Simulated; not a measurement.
Below: the electronic bands of Zn chain started as a strip of triangles.

Level of theory: DFT LDA, plane waves, PAW; channels and complex bands of a perfect chain. Run with cutoff 420 eV, 1×1×34 k-mesh, smearing width 0.05 eV.

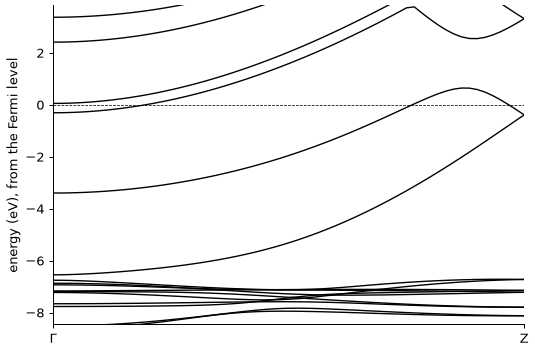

Electronic bands along the path.

What does this show?

An even count of 24 valence electrons could fill 12 bands, but bands overlap in energy here, so the system is a metal. Of the bands kept, 2 cross the Fermi level on this path.

Measured cost: 22 s on 4 threads of Arm Neoverse V1, shared host (SCF, transmission, bands and DOS, LDA, Zn, 2 atoms, k-mesh 1×1×34, cutoff 420 eV).

[Hosts, paths, dates, database ids (printed as entryN), source tags and the programs' standing remarks are cut or masked in the printed files.]
